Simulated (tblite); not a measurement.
## Run report: C4H3F3O2, geometry relaxation

System: C4H3F3O2.
Method: GFN2-xTB geometry optimisation, gas phase (tblite 0.8.0).

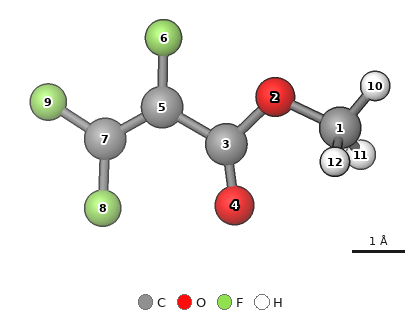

**Figure 1.** The starting structure (ball-and-stick view, seen at a tilt; atoms are numbered from 1 in the order of the input).

Input
```
{"job": {"xc": "GFN2-xTB", "basis": "xTB", "kind": "relax"}, "charge": 0, "multiplicity": 1}
C      0.913300     2.049300     0.460500
O     -0.109700     1.181500    -0.053700
C      0.196500    -0.147600     0.093100
O      1.204700    -0.588800     0.580200
C     -0.922300    -0.941000    -0.456200
F     -1.971800    -0.253100    -0.977000
C     -0.915500    -2.267700    -0.475600
F      0.121700    -2.974600     0.036100
F     -1.966100    -2.934400    -0.996600
H      0.566000     3.080300     0.308800
H      1.841400     1.904800    -0.082300
H      1.043100     1.890600     1.536600
```

The first line tells a small driver script what to run in tblite; the rest is the geometry in Å.

Machine: 1 CPU thread, shared host.

Launch command:
```bash
OMP_NUM_THREADS=1 python <driver script> task.json out
```

Output
```
step      E/eV     max force
  0    -881.01538    2.022
  1    -881.14153    1.355
  2    -881.19249    0.713
  3    -881.22120    0.421
  4    -881.23731    0.605
  5    -881.24279    0.358
  6    -881.24587    0.192
  7    -881.24812    0.114
  8    -881.24906    0.108
  9    -881.24997    0.074
 10    -881.25035    0.052
 11    -881.25062    0.050
 12    -881.25076    0.041
 13    -881.25086    0.030
 14    -881.25086    0.030
 15    -881.25091    0.026
 16    -881.25101    0.041
 17    -881.25105    0.025
 18    -881.25109    0.033
 19    -881.25116    0.032
 20    -881.25118    0.020
 21    -881.25120    0.011
 22    -881.25122    0.021
 23    -881.25123    0.018
 24    -881.25125    0.011
 25    -881.25126    0.013
 26    -881.25126    0.016
 27    -881.25128    0.013
 28    -881.25128    0.009
 29    -881.25129    0.011
 30    -881.25130    0.012
 31    -881.25131    0.014
 32    -881.25133    0.016
 33    -881.25134    0.011
 34    -881.25135    0.005
 35    -881.25135    0.003
```

Trajectory as extended XYZ (Å, eV, eV/Å), 9 of the 12 frames kept, from step=0 to step=35
```
12
Properties=species:S:1:pos:R:3:forces:R:3 step=0 energy=-881.01538
C     0.9133    2.0493    0.4605   -0.6770   0.4610  -0.0090
O    -0.1097    1.1815   -0.0537    1.1720  -1.0200   0.6080
C     0.1965   -0.1476    0.0931    0.0150   1.4600  -0.0140
O     1.2047   -0.5888    0.5802   -0.5860   0.3520  -0.2640
C    -0.9223   -0.9410   -0.4562   -0.3800   0.7180  -0.2430
F    -1.9718   -0.2531   -0.9770    0.6370  -0.5080   0.3330
C    -0.9155   -2.2677   -0.4756   -0.0280  -1.0460   0.0370
F     0.1217   -2.9746    0.0361   -1.7800   0.3580  -0.8910
F    -1.9661   -2.9344   -0.9966    1.3950  -0.1250   0.6710
H     0.5660    3.0803    0.3088   -0.0460  -0.3370  -0.0730
H     1.8414    1.9048   -0.0823    0.1580  -0.1570   0.0590
H     1.0431    1.8906    1.5366    0.1190  -0.1560  -0.2140
12
Properties=species:S:1:pos:R:3:forces:R:3 step=3 energy=-881.22120
C     0.9055    2.0590    0.4617    0.1950   0.0980   0.0540
O    -0.0768    1.1704   -0.0349   -0.2650   0.3070  -0.1040
C     0.1947   -0.1143    0.0912   -0.0980  -0.0050  -0.0490
O     1.1883   -0.5776    0.5733    0.2990  -0.1120   0.1540
C    -0.9187   -0.9312   -0.4578    0.0290   0.4130  -0.0160
F    -1.9602   -0.2667   -0.9702   -0.1460   0.0790  -0.0620
C    -0.9211   -2.2589   -0.4753   -0.1010   0.0670  -0.0340
F     0.0567   -2.9796    0.0033   -0.0630  -0.4150  -0.0380
F    -1.9160   -2.9596   -0.9728    0.0780  -0.4090   0.0340
H     0.5559    3.0734    0.3018   -0.1610   0.0010  -0.0940
H     1.8426    1.9001   -0.0736    0.0980   0.0010   0.0890
H     1.0502    1.8843    1.5272    0.1340  -0.0260   0.0670
12
Properties=species:S:1:pos:R:3:forces:R:3 step=9 energy=-881.24997
C     0.9166    2.0708    0.4673    0.0060  -0.0090   0.0000
O    -0.0777    1.1873   -0.0324   -0.0290   0.0180  -0.0120
C     0.1922   -0.1037    0.0898    0.0200  -0.0350   0.0080
O     1.1896   -0.5655    0.5754   -0.0500  -0.0060  -0.0220
C    -0.9242   -0.9247   -0.4652    0.0350  -0.0080   0.0170
F    -1.9705   -0.2561   -0.9742    0.0330  -0.0650   0.0130
C    -0.9285   -2.2613   -0.4779   -0.0270   0.0090  -0.0180
F     0.0361   -3.0146   -0.0076   -0.0220   0.0270  -0.0120
F    -1.9032   -3.0011   -0.9662   -0.0170  -0.0190  -0.0040
H     0.5407    3.0751    0.2922    0.0260  -0.0060   0.0140
H     1.8584    1.9054   -0.0599    0.0060   0.0440   0.0180
H     1.0717    1.8877    1.5325    0.0210   0.0500  -0.0020
12
Properties=species:S:1:pos:R:3:forces:R:3 step=12 energy=-881.25076
C     0.9175    2.0712    0.4678   -0.0080   0.0080  -0.0020
O    -0.0786    1.1885   -0.0325    0.0120  -0.0090   0.0070
C     0.1904   -0.1042    0.0888    0.0080   0.0200   0.0050
O     1.1872   -0.5651    0.5747    0.0230  -0.0320   0.0120
C    -0.9231   -0.9274   -0.4650   -0.0090   0.0030  -0.0050
F    -1.9688   -0.2605   -0.9737   -0.0290  -0.0150  -0.0180
C    -0.9311   -2.2636   -0.4797    0.0040  -0.0060   0.0020
F     0.0342   -3.0146   -0.0087   -0.0020  -0.0140  -0.0040
F    -1.9056   -3.0048   -0.9668   -0.0060   0.0060   0.0000
H     0.5425    3.0754    0.2931    0.0060   0.0110   0.0040
H     1.8609    1.9108   -0.0571    0.0040   0.0120  -0.0080
H     1.0758    1.8937    1.5331   -0.0030   0.0160   0.0060
12
Properties=species:S:1:pos:R:3:forces:R:3 step=19 energy=-881.25116
C     0.9184    2.0737    0.4683    0.0000  -0.0010   0.0000
O    -0.0760    1.1877   -0.0307    0.0100   0.0000   0.0060
C     0.1918   -0.1051    0.0898    0.0190  -0.0100   0.0100
O     1.1873   -0.5710    0.5751   -0.0260   0.0140  -0.0120
C    -0.9232   -0.9275   -0.4653   -0.0040  -0.0010  -0.0030
F    -1.9721   -0.2660   -0.9763    0.0040   0.0020   0.0010
C    -0.9310   -2.2637   -0.4796    0.0010  -0.0210  -0.0010
F     0.0326   -3.0179   -0.0104    0.0010  -0.0030  -0.0010
F    -1.9071   -3.0030   -0.9667   -0.0070   0.0050  -0.0020
H     0.5428    3.0781    0.2934   -0.0020  -0.0050  -0.0020
H     1.8615    1.9151   -0.0582   -0.0020   0.0090   0.0070
H     1.0762    1.8989    1.5344    0.0060   0.0100  -0.0050
12
Properties=species:S:1:pos:R:3:forces:R:3 step=22 energy=-881.25122
C     0.9188    2.0745    0.4686    0.0010   0.0020   0.0000
O    -0.0748    1.1875   -0.0297   -0.0050  -0.0030  -0.0010
C     0.1921   -0.1056    0.0901   -0.0140   0.0030  -0.0060
O     1.1865   -0.5727    0.5750    0.0180   0.0000   0.0100
C    -0.9231   -0.9282   -0.4654   -0.0010  -0.0020  -0.0010
F    -1.9723   -0.2678   -0.9768    0.0020   0.0080   0.0010
C    -0.9310   -2.2646   -0.4797   -0.0020  -0.0030  -0.0020
F     0.0322   -3.0194   -0.0110    0.0000  -0.0070   0.0000
F    -1.9085   -3.0019   -0.9669   -0.0040  -0.0020  -0.0020
H     0.5424    3.0784    0.2931   -0.0070  -0.0010  -0.0040
H     1.8619    1.9174   -0.0579    0.0050   0.0030   0.0030
H     1.0770    1.9016    1.5346    0.0060   0.0030   0.0030
12
Properties=species:S:1:pos:R:3:forces:R:3 step=25 energy=-881.25126
C     0.9189    2.0749    0.4687   -0.0010   0.0010  -0.0010
O    -0.0747    1.1871   -0.0293    0.0020  -0.0010   0.0010
C     0.1920   -0.1060    0.0901    0.0110  -0.0020   0.0060
O     1.1868   -0.5726    0.5754   -0.0010   0.0020   0.0000
C    -0.9229   -0.9290   -0.4655    0.0040   0.0030   0.0020
F    -1.9717   -0.2675   -0.9767    0.0030   0.0010   0.0010
C    -0.9313   -2.2655   -0.4800   -0.0030   0.0040  -0.0010
F     0.0317   -3.0209   -0.0115   -0.0090  -0.0020  -0.0050
F    -1.9097   -3.0018   -0.9673    0.0030  -0.0030   0.0010
H     0.5412    3.0781    0.2924   -0.0050   0.0010  -0.0020
H     1.8626    1.9191   -0.0571   -0.0010  -0.0020  -0.0020
H     1.0784    1.9034    1.5348   -0.0020  -0.0010   0.0000
12
Properties=species:S:1:pos:R:3:forces:R:3 step=31 energy=-881.25131
C     0.9184    2.0760    0.4685   -0.0030  -0.0020  -0.0020
O    -0.0732    1.1857   -0.0279   -0.0110  -0.0060  -0.0060
C     0.1946   -0.1071    0.0917   -0.0090  -0.0030  -0.0040
O     1.1893   -0.5733    0.5770    0.0100  -0.0050   0.0050
C    -0.9210   -0.9295   -0.4649    0.0000   0.0000   0.0010
F    -1.9689   -0.2662   -0.9757    0.0030   0.0040   0.0020
C    -0.9327   -2.2660   -0.4808    0.0030  -0.0020   0.0010
F     0.0285   -3.0244   -0.0136    0.0050  -0.0010   0.0030
F    -1.9119   -3.0012   -0.9681   -0.0030   0.0100  -0.0020
H     0.5375    3.0777    0.2905    0.0000   0.0050   0.0000
H     1.8621    1.9213   -0.0575    0.0050   0.0010  -0.0050
H     1.0786    1.9064    1.5346   -0.0010   0.0000   0.0070
12
Properties=species:S:1:pos:R:3:forces:R:3 step=35 energy=-881.25135
C     0.9174    2.0764    0.4680   -0.0010  -0.0010  -0.0010
O    -0.0728    1.1838   -0.0273    0.0000   0.0000   0.0000
C     0.1965   -0.1087    0.0929    0.0010   0.0000   0.0010
O     1.1915   -0.5743    0.5784   -0.0020   0.0010  -0.0010
C    -0.9193   -0.9302   -0.4640    0.0000   0.0010   0.0010
F    -1.9658   -0.2643   -0.9743   -0.0010  -0.0010   0.0000
C    -0.9332   -2.2666   -0.4811    0.0020   0.0020   0.0010
F     0.0270   -3.0267   -0.0145   -0.0020  -0.0020   0.0000
F    -1.9143   -2.9986   -0.9694    0.0020   0.0020   0.0000
H     0.5351    3.0775    0.2892    0.0000  -0.0020  -0.0010
H     1.8613    1.9229   -0.0585    0.0000   0.0000   0.0020
H     1.0778    1.9084    1.5346    0.0010  -0.0010  -0.0020
```

Results in brief

| quantity | value |
| --- | --- |
| outcome | converged |
| total energy | −881.2514 eV |
| peak memory | 0.18 GiB |

Time and hardware: the GFN2-xTB geometry optimisation behind this (12 atoms in its input) took 0.16 s of wall time on one thread of Arm Neoverse V2. The machine was shared with other jobs.
